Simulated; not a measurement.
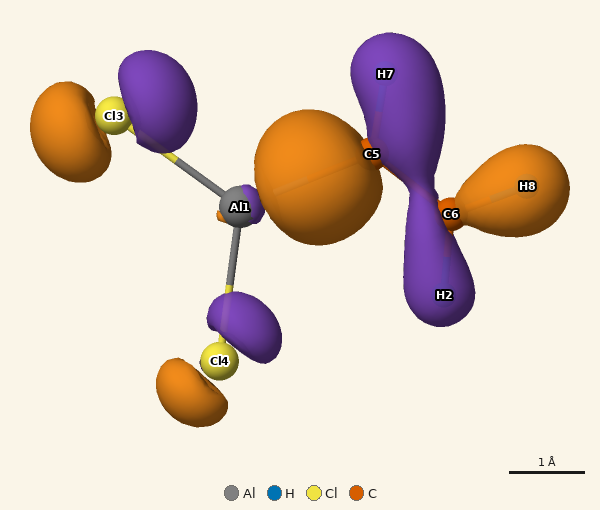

C₂H₃AlCl₂. The HOMO−1 at ±0.15 Å⁻³ᐟ² (orange and purple are the two phases), seen across its widest extent.

The product side of a reaction path; geometry: PBE0-D4/def2-TZVP.

Computed with an electronic-structure code, RKS PBE0-D4/def2-TZVPP.

```xyz
8

Al   -0.9772    0.6501   -0.7691
H     0.0149   -0.6820    1.7070
Cl   -1.2524    1.4985   -2.6549
Cl   -2.5828    0.6895    0.5664
C     0.6823   -0.1493   -0.2343
C     0.8245   -0.6812    0.9813
H     1.5369   -0.1846   -0.9081
H     1.7537   -1.1409    1.3117
```

Describe this orbital and give its energy.

Its weight (Hirshfeld) is mainly on C5 (about 30 %), Cl3 (about 15 %), Al1 (about 15 %), C6 (about 10 %), Cl4 (about 10 %) and H7 (about 5 %); it is symmetric in the molecular plane (an in-plane orbital: σ, lone-pair or in-plane π type). Its energy is −8.82 eV.

Run time: the PBE0-D4/def2-TZVPP run behind this (8 atoms in its input) took 2.5 s (wall time) on 4 threads of Arm Neoverse V2. The host was shared, and the program was a development build.
